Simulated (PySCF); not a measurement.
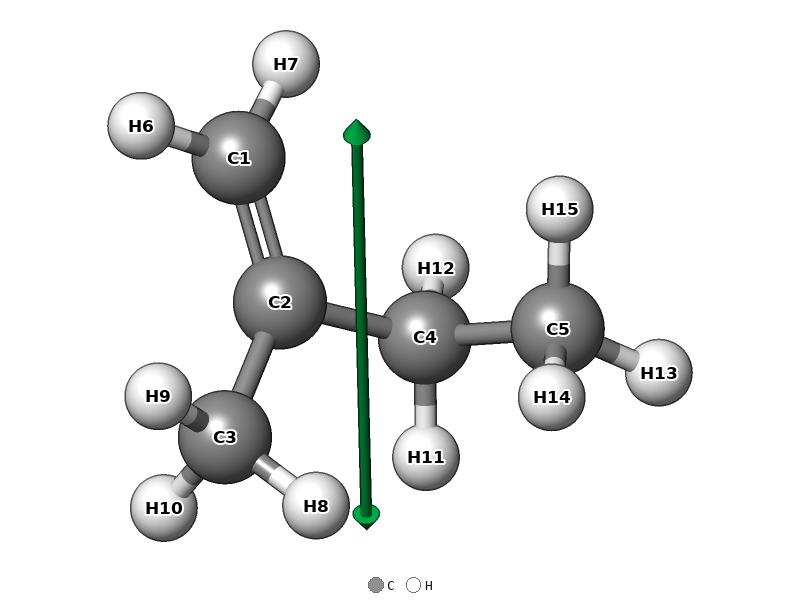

The double arrow shows the direction of the transition dipole to excited singlet state 4 (its length means nothing). Geometry: a frame of a GFN2-xTB molecular-dynamics simulation, not a minimum. Method: TDDFT PBE0/def2-SVPD, vertical, gas phase, core orbitals frozen in the response (PySCF 2.14.0).

Question. Give its energy, strength and character.

Answer. 7.55 eV (164 nm), oscillator strength 0.028, mainly HOMO → LUMO+2 (weight 0.53); transition dipole 0.99 D.

Run time: the TDDFT PBE0/def2-SVPD run behind this (15 atoms in its input) needed 17 s on one thread of Arm Neoverse V2, with a peak memory of 0.74 GiB. The host was shared, so the time is rough.
